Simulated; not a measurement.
# Run report: Si₂NH₄BrCl₂, nudged elastic band

System: Si₂NH₄BrCl₂, SMILES N[Si](Cl)(Br)[SiH2]Cl.
Method: RKS PBE0-D4/def2-SVP.

One setting was made poor on purpose. It belongs to a series of runs on one base structure; here: band between the two ends.

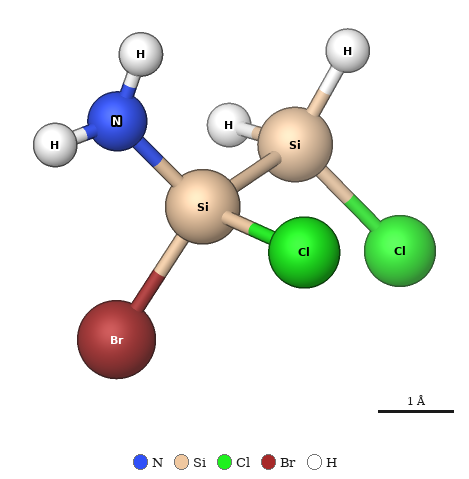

The input geometry (ball-and-stick view, seen at a tilt).

Results in brief:

```csv
quantity,value
outcome,converged
"highest image above the start",0.060 eV
"highest image above the end",0.065 eV
hardware,"2 threads of Arm Neoverse V2, 24 GiB of memory available, shared host"
wall time,3.3 min (CPU time 6.4 min)
peak memory,0.42 GiB
```

A deliberately poor setting: loose force. Whether the highest image is a saddle point, and of what order, was not checked.

The input:
```yaml
crystal:
  periodic: [false, false, false]
  atoms:
    - { symbol: "N", position_ang: [0.813968, -1.663759, -0.294664] }
    - { symbol: Si, position_ang: [-0.245967, -0.361085, -0.625922] }
    - { symbol: Cl, position_ang: [0.089199, 0.570052, -2.454992] }
    - { symbol: Br, position_ang: [-2.296913, -1.212558, -0.659118] }
    - { symbol: Si, position_ang: [-0.102132, 1.290727, 1.01747] }
    - { symbol: Cl, position_ang: [-1.351172, 2.846491, 0.46485] }
    - { symbol: H, position_ang: [0.610714, -2.584333, -0.671482] }
    - { symbol: H, position_ang: [1.814031, -1.497579, -0.240426] }
    - { symbol: H, position_ang: [-0.543198, 0.754299, 2.335747] }
    - { symbol: H, position_ang: [1.294571, 1.806645, 1.131437] }
basis:
  gaussian: { orbitals: def2-SVP }
hamiltonian:
  xc: pbe0
  dispersion: d4
neb:
  order_check: false
  images: 7
  f_tol: 0.5
  max_iterations: 35
  final_atoms:
    - { symbol: "N", position_ang: [0.94345325, -1.57695213, -0.37525217] }
    - { symbol: Si, position_ang: [-0.16717352, -0.30981876, -0.68029065] }
    - { symbol: Cl, position_ang: [0.42201603, 0.55298509, -2.46018311] }
    - { symbol: Br, position_ang: [-2.29608279, -0.96789666, -0.91077752] }
    - { symbol: Si, position_ang: [-0.12978531, 1.27324994, 1.03667119] }
    - { symbol: Cl, position_ang: [-1.63418919, 2.64764051, 0.67489505] }
    - { symbol: H, position_ang: [0.83090104, -2.15635787, 0.45056971] }
    - { symbol: H, position_ang: [1.30862618, -2.11371129, -1.15624682] }
    - { symbol: H, position_ang: [-0.3750312, 0.61666628, 2.35452915] }
    - { symbol: H, position_ang: [1.18036652, 1.98309489, 1.06898517] }
  initial_path:
    images:
      - { positions_ang: [[0.813968, -1.663759, -0.294664], [-0.245967, -0.361085, -0.625922], [0.089199, 0.570052, -2.454992], [-2.296913, -1.212558, -0.659118], [-0.102132, 1.290727, 1.01747], [-1.351172, 2.846491, 0.46485], [0.610714, -2.584333, -0.671482], [1.814031, -1.497579, -0.240426], [-0.543198, 0.754299, 2.335747], [1.294571, 1.806645, 1.131437]] }
      - { positions_ang: [[0.86874631, -1.6562904, -0.29631858], [-0.21496429, -0.34856349, -0.61432091], [0.16001193, 0.54729774, -2.44405869], [-2.22739332, -1.22688879, -0.69152989], [-0.11687566, 1.29998002, 1.02384193], [-1.38292049, 2.84847667, 0.49612397], [0.57644228, -2.53648951, -0.49910931], [1.70847393, -1.59442287, -0.48907896], [-0.55343355, 0.76787483, 2.35827229], [1.26501386, 1.84792581, 1.15907815]] }
      - { positions_ang: [[0.92352463, -1.64882181, -0.29797317], [-0.18396158, -0.33604197, -0.60271982], [0.23082487, 0.52454348, -2.43312538], [-2.15787364, -1.24121957, -0.72394178], [-0.13161932, 1.30923303, 1.03021385], [-1.41466899, 2.85046234, 0.52739794], [0.54217056, -2.48864603, -0.32673662], [1.60291686, -1.69126674, -0.73773192], [-0.5636691, 0.78145065, 2.38079758], [1.23545671, 1.88920662, 1.1867193]] }
      - { positions_ang: [[0.97830294, -1.64135321, -0.29962775], [-0.15295887, -0.32352046, -0.59111872], [0.3016378, 0.50178922, -2.42219207], [-2.08835397, -1.25555036, -0.75635367], [-0.14636298, 1.31848605, 1.03658578], [-1.44641748, 2.85244801, 0.55867192], [0.50789884, -2.44080254, -0.15436393], [1.4973598, -1.78811061, -0.98638487], [-0.57390464, 0.79502648, 2.40332288], [1.20589957, 1.93048742, 1.21436045]] }
      - { positions_ang: [[1.03308126, -1.63388461, -0.30128233], [-0.12195616, -0.31099895, -0.57951763], [0.37245074, 0.47903496, -2.41125876], [-2.01883429, -1.26988114, -0.78876556], [-0.16110664, 1.32773906, 1.0429577], [-1.47816598, 2.85443367, 0.58994589], [0.47362712, -2.39295906, 0.01800876], [1.39180273, -1.88495448, -1.23503783], [-0.58414019, 0.80860231, 2.42584817], [1.17634242, 1.97176823, 1.2420016]] }
      - { positions_ang: [[1.01067425, -1.61965149, -0.31977479], [-0.1332605, -0.3107039, -0.60471089], [0.38484206, 0.49752249, -2.42348985], [-2.08814641, -1.19438502, -0.81926855], [-0.15327631, 1.31411678, 1.04138607], [-1.51717178, 2.80273538, 0.61118318], [0.5629456, -2.33380876, 0.126149], [1.37100859, -1.94214369, -1.21534008], [-0.53186295, 0.7606183, 2.40801841], [1.17734845, 1.9745999, 1.19874749]] }
      - { positions_ang: [[0.98826725, -1.60541837, -0.33826725], [-0.14456484, -0.31040885, -0.62990414], [0.39723338, 0.51601003, -2.43572094], [-2.15745854, -1.1188889, -0.84977154], [-0.14544598, 1.3004945, 1.03981445], [-1.55617759, 2.75103709, 0.63242047], [0.65226408, -2.27465846, 0.23428923], [1.35021446, -1.99933289, -1.19564232], [-0.4795857, 0.7126343, 2.39018866], [1.17835447, 1.97743156, 1.15549339]] }
      - { positions_ang: [[0.96586025, -1.59118525, -0.35675971], [-0.15586918, -0.3101138, -0.65509739], [0.40962471, 0.53449756, -2.44795202], [-2.22677066, -1.04339278, -0.88027453], [-0.13761564, 1.28687222, 1.03824282], [-1.59518339, 2.6993388, 0.65365776], [0.74158256, -2.21550816, 0.34242947], [1.32942032, -2.05652209, -1.17594457], [-0.42730845, 0.66465029, 2.3723589], [1.17936049, 1.98026322, 1.11223928]] }
      - { positions_ang: [[0.94345325, -1.57695213, -0.37525217], [-0.16717352, -0.30981876, -0.68029065], [0.42201603, 0.55298509, -2.46018311], [-2.29608279, -0.96789666, -0.91077752], [-0.12978531, 1.27324994, 1.03667119], [-1.63418919, 2.64764051, 0.67489505], [0.83090104, -2.15635787, 0.45056971], [1.30862618, -2.11371129, -1.15624682], [-0.3750312, 0.61666628, 2.35452915], [1.18036652, 1.98309489, 1.06898517]] }
```

Launched with:
```bash
dft run input.yaml --threads 2 --pin off --max-ram 3072MiB --backend cpu --events-out ev --progress --plain --runs-dir out
```

Output:
```
Engine: dft, aarch64-unknown-linux-gnu
Functional definition: PBE0
  parameter a = 0.25
  parameter kappa = 0.804
  parameter beta = 0.06672455060314922
  exchange = (1 - a)*pbe_x(kappa = kappa, mu = beta*pi^2/3) + a*exact_x
  correlation = pbe_c(beta = beta)
1397 factors; integrals over basis functions are off by at most 4.8e-4 eV
mean field evaluation 1: about -112355.0692 eV, gradient 4.9e1 eV
mean field evaluation 2: about -112347.9649 eV, gradient 7.2e1 eV
mean field evaluation 4: about -112359.8621 eV, gradient 2.3e0 eV
mean field evaluation 8: about -112359.8831 eV, gradient 2.0e-1 eV
mean field evaluation 16: about -112359.8832 eV, gradient 3.2e-5 eV
mean field -112359.88324118 eV, -4129.1495488492 hartree, gradient 3.2e-5 eV, S^2 0.000000; 0 other end points of the search recorded, 0 dependent functions left out
the calculation of the forces begins
reference -112359.88326944 eV, -4129.1495498877 hartree; 54, 54 occupied and 84, 84 virtual orbitals, 1397 factors
1398 factors; integrals over basis functions are off by at most 7.1e-4 eV
mean field evaluation 32: about -112359.8884 eV, gradient 9.9e-5 eV
mean field -112359.88836877 eV, -4129.1497372844 hartree, gradient 1.8e-5 eV, S^2 0.000000; 0 other end points of the search recorded, 0 dependent functions left out
[... from here on the field's lines of each further geometry are left out, up to the last ...]
NEB iter   1: max|band force component| = 1.611e1 eV/Å  barrier→ = 1.9178 eV  barrier← = 1.9229 eV  Δτ_max = 0.2000 Å  (243 SCF iters)
NEB iter   2: max|band force component| = 1.050e0 eV/Å  barrier→ = 0.1430 eV  barrier← = 0.1482 eV  Δτ_max = 0.1969 Å  (195 SCF iters)
NEB iter   3: max|band force component| = 6.416e-1 eV/Å  barrier→ = 0.0892 eV  barrier← = 0.0944 eV  Δτ_max = 0.0457 Å  (193 SCF iters)
the calculation of the forces begins
reference -112359.88308177 eV, -4129.1495429909 hartree; 54, 54 occupied and 84, 84 virtual orbitals, 1397 factors
1397 factors; integrals over basis functions are off by at most 6.1e-4 eV
mean field -112359.82507711 eV, -4129.1474113591 hartree, gradient 5.5e-5 eV, S^2 0.000000; 1 other end points of the search recorded, 0 dependent functions left out
the calculation of the forces begins
reference -112359.82510560 eV, -4129.1474124059 hartree; 54, 54 occupied and 84, 84 virtual orbitals, 1397 factors
NEB iter   4: max|band force component| = 4.537e-1 eV/Å  barrier→ = 0.0596 eV  barrier← = 0.0647 eV  CI = image 4  Δτ_max = 0.0000 Å  (373 SCF iters)
```

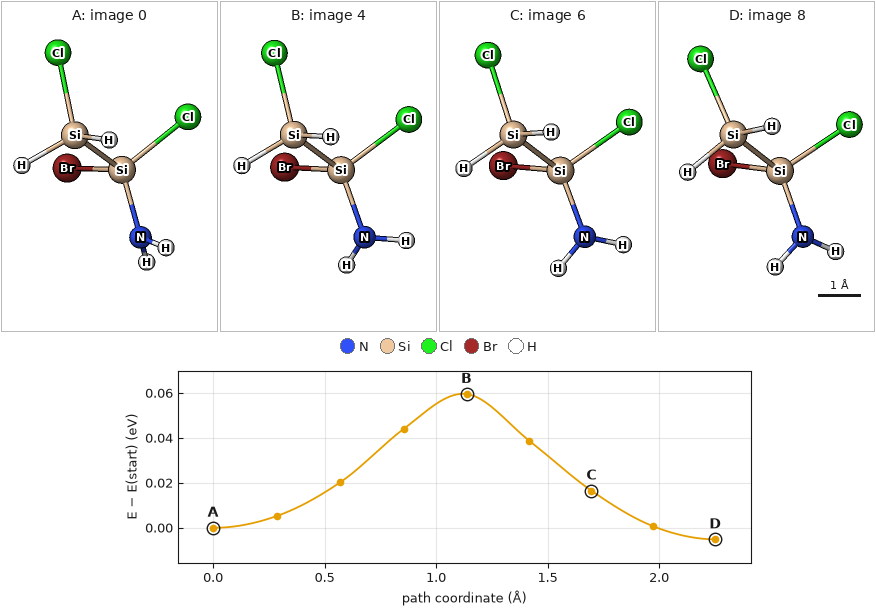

Images of the last band (counted from 0; ball-and-stick, seen at a tilt) above the energy along the path; the line is a cubic interpolation that uses the forces. The highest image is number 4, 0.060 eV above the start and 0.065 eV above the end (the climbing image); the end lies 0.005 eV below the start. The path is 2.25 Å long. The band converged in 4 iterations.

```
Total energy: -112360.17788412 eV, -4129.1603767776 hartree
Atom 0 at     0.965643    -1.625023    -0.285770 Å, force    -0.453387    -0.045749    -0.267488 eV/Å
Atom 1 at    -0.173611    -0.346309    -0.577385 Å, force     0.065855    -0.143880     0.077669 eV/Å
Atom 2 at     0.322217     0.568277    -2.371013 Å, force    -0.001250     0.004908     0.032705 eV/Å
Atom 3 at    -2.245669    -1.194596    -0.697978 Å, force     0.113483     0.065226     0.024624 eV/Å
Atom 4 at    -0.148843     1.314622     1.066990 Å, force     0.046089     0.011479    -0.140197 eV/Å
Atom 5 at    -1.448332     2.813110     0.476722 Å, force    -0.043331     0.021257    -0.008412 eV/Å
Atom 6 at     0.520020    -2.531033    -0.122996 Å, force     0.194225     0.157348     0.081434 eV/Å
Atom 7 at     1.645677    -1.728397    -1.037042 Å, force     0.081194    -0.016411     0.098113 eV/Å
Atom 8 at    -0.579581     0.794354     2.389850 Å, force    -0.019535    -0.060099     0.075555 eV/Å
Atom 9 at     1.225579     1.883895     1.161523 Å, force     0.016657     0.005920     0.025997 eV/Å
Dipole moment:     0.377824    -0.461197     0.125065 e Å
this run last wrote the band of iteration 4 to [file]
```

The last band as extended XYZ (Å, eV, eV/Å):
```
10
Properties=species:S:1:pos:R:3:forces:R:3 image=0 energy=-112360.23741
N     0.8140   -1.6638   -0.2947    0.0042  -0.0026   0.0005
Si   -0.2460   -0.3611   -0.6259    0.0061   0.0039  -0.0060
Cl    0.0892    0.5701   -2.4550   -0.0028  -0.0010   0.0045
Br   -2.2969   -1.2126   -0.6591    0.0010  -0.0005   0.0003
Si   -0.1021    1.2907    1.0175    0.0041   0.0016  -0.0038
Cl   -1.3512    2.8465    0.4648    0.0020  -0.0011   0.0000
H     0.6107   -2.5843   -0.6715   -0.0026   0.0007   0.0008
H     1.8140   -1.4976   -0.2404   -0.0040   0.0019  -0.0001
H    -0.5432    0.7543    2.3357   -0.0029  -0.0006   0.0057
H     1.2946    1.8066    1.1314   -0.0052  -0.0024  -0.0021
10
Properties=species:S:1:pos:R:3:forces:R:3 image=1 energy=-112360.23218
N     0.8366   -1.6588   -0.3002   -0.0451  -0.0528  -0.0245
Si   -0.2211   -0.3488   -0.6228    0.0396  -0.0211   0.0073
Cl    0.1583    0.5835   -2.4412   -0.0117   0.0018   0.0015
Br   -2.2700   -1.2090   -0.6616    0.0017   0.0065   0.0040
Si   -0.1158    1.3023    1.0236    0.0102   0.0072  -0.0036
Cl   -1.3928    2.8407    0.4847   -0.0070   0.0023  -0.0091
H     0.5291   -2.5999   -0.5258   -0.0027   0.0171  -0.0022
H     1.8376   -1.5589   -0.4332    0.0098   0.0506   0.0246
H    -0.5484    0.7521    2.3395    0.0013  -0.0087   0.0005
H     1.2696    1.8456    1.1400    0.0039  -0.0029   0.0015
10
Properties=species:S:1:pos:R:3:forces:R:3 image=2 energy=-112360.21716
N     0.8671   -1.6540   -0.2859   -0.1275   0.0106  -0.1096
Si   -0.2037   -0.3447   -0.6086    0.0726  -0.0901   0.0239
Cl    0.2324    0.5692   -2.4224   -0.0192   0.0082   0.0127
Br   -2.2570   -1.2019   -0.6614    0.0032   0.0181   0.0083
Si   -0.1305    1.3114    1.0340    0.0318   0.0213  -0.0011
Cl   -1.4231    2.8378    0.4990   -0.0222   0.0047  -0.0209
H     0.4923   -2.5920   -0.3944   -0.0071  -0.0018   0.0319
H     1.8120   -1.6100   -0.6539    0.0601   0.0557   0.0522
H    -0.5548    0.7619    2.3528    0.0014  -0.0221  -0.0030
H     1.2485    1.8710    1.1438    0.0070  -0.0046   0.0058
10
Properties=species:S:1:pos:R:3:forces:R:3 image=3 energy=-112360.19342
N     0.9102   -1.6409   -0.2645   -0.2508   0.0703  -0.2850
Si   -0.1901   -0.3437   -0.5967    0.1114  -0.1457   0.0794
Cl    0.3035    0.5478   -2.4043   -0.0152   0.0168   0.0103
Br   -2.2522   -1.1916   -0.6882    0.0337   0.0328   0.0147
Si   -0.1417    1.3174    1.0428    0.0396   0.0145  -0.0245
Cl   -1.4558    2.8297    0.5223   -0.0308   0.0007  -0.0264
H     0.4805   -2.5649   -0.2516    0.1086   0.0560   0.0692
H     1.7412   -1.6592   -0.8538   -0.0024  -0.0166   0.1353
H    -0.5450    0.7631    2.3652   -0.0029  -0.0267   0.0132
H     1.2324    1.8912    1.1317    0.0088  -0.0021   0.0139
10
Properties=species:S:1:pos:R:3:forces:R:3 image=4 energy=-112360.17786
N     0.9656   -1.6250   -0.2858   -0.4534  -0.0457  -0.2675
Si   -0.1736   -0.3463   -0.5774    0.0659  -0.1439   0.0777
Cl    0.3222    0.5683   -2.3710   -0.0013   0.0049   0.0327
Br   -2.2457   -1.1946   -0.6980    0.1135   0.0652   0.0246
Si   -0.1488    1.3146    1.0670    0.0461   0.0115  -0.1402
Cl   -1.4483    2.8131    0.4767   -0.0433   0.0213  -0.0084
H     0.5200   -2.5310   -0.1230    0.1942   0.1573   0.0814
H     1.6457   -1.7284   -1.0370    0.0812  -0.0164   0.0981
H    -0.5796    0.7944    2.3899   -0.0195  -0.0601   0.0756
H     1.2256    1.8839    1.1615    0.0167   0.0059   0.0260
10
Properties=species:S:1:pos:R:3:forces:R:3 image=5 energy=-112360.19859
N     0.9770   -1.6096   -0.3244   -0.4138  -0.1131  -0.0728
Si   -0.1651   -0.3375   -0.5972    0.0575  -0.1208   0.0416
Cl    0.3605    0.5781   -2.3784   -0.0044  -0.0078   0.0373
Br   -2.2509   -1.1538   -0.7367    0.0872   0.0666   0.0071
Si   -0.1500    1.3092    1.0624    0.0338   0.0050  -0.0852
Cl   -1.4902    2.7869    0.5104   -0.0357   0.0063  -0.0121
H     0.5784   -2.4707    0.0607    0.2387   0.2430  -0.0546
H     1.5623   -1.8278   -1.1282    0.0308  -0.0331   0.0791
H    -0.5516    0.7656    2.3881   -0.0035  -0.0443   0.0389
H     1.2125    1.9087    1.1462    0.0095  -0.0019   0.0207
10
Properties=species:S:1:pos:R:3:forces:R:3 image=6 energy=-112360.22087
N     0.9722   -1.5983   -0.3510   -0.2925   0.0126   0.0243
Si   -0.1648   -0.3291   -0.6216    0.0894  -0.1042   0.0065
Cl    0.3944    0.5689   -2.3980   -0.0125  -0.0015   0.0205
Br   -2.2656   -1.0936   -0.7879    0.0335   0.0438  -0.0053
Si   -0.1465    1.3008    1.0527    0.0118  -0.0036  -0.0210
Cl   -1.5418    2.7501    0.5631   -0.0154  -0.0107  -0.0131
H     0.6563   -2.3842    0.2185    0.1675   0.1312  -0.0980
H     1.4793   -1.9211   -1.1713    0.0058  -0.0464   0.0644
H    -0.5011    0.7201    2.3792    0.0069  -0.0199   0.0094
H     1.2008    1.9352    1.1192    0.0055  -0.0013   0.0123
10
Properties=species:S:1:pos:R:3:forces:R:3 image=7 energy=-112360.23676
N     0.9599   -1.5872   -0.3671   -0.1351   0.0474   0.0293
Si   -0.1664   -0.3204   -0.6492    0.0487  -0.0552  -0.0002
Cl    0.4121    0.5578   -2.4265   -0.0081   0.0020   0.0064
Br   -2.2831   -1.0282   -0.8474    0.0093   0.0211  -0.0058
Si   -0.1394    1.2876    1.0447    0.0037  -0.0032   0.0002
Cl   -1.5891    2.7020    0.6165   -0.0064  -0.0085  -0.0084
H     0.7462   -2.2777    0.3490    0.0753   0.0437  -0.0690
H     1.3942   -2.0148   -1.1802    0.0033  -0.0374   0.0416
H    -0.4419    0.6708    2.3692    0.0061  -0.0087   0.0007
H     1.1906    1.9589    1.0939    0.0031  -0.0012   0.0052
10
Properties=species:S:1:pos:R:3:forces:R:3 image=8 energy=-112360.24259
N     0.9435   -1.5770   -0.3753    0.0008   0.0015   0.0037
Si   -0.1672   -0.3098   -0.6803   -0.0024  -0.0001  -0.0017
Cl    0.4220    0.5530   -2.4602   -0.0005  -0.0008   0.0016
Br   -2.2961   -0.9679   -0.9108    0.0012   0.0018  -0.0004
Si   -0.1298    1.2732    1.0367   -0.0018  -0.0019  -0.0043
Cl   -1.6342    2.6476    0.6749    0.0008  -0.0016   0.0007
H     0.8309   -2.1564    0.4506    0.0003   0.0017  -0.0024
H     1.3086   -2.1137   -1.1562   -0.0004  -0.0005   0.0008
H    -0.3750    0.6167    2.3545    0.0003  -0.0004   0.0018
H     1.1804    1.9831    1.0690    0.0017   0.0004   0.0002
```
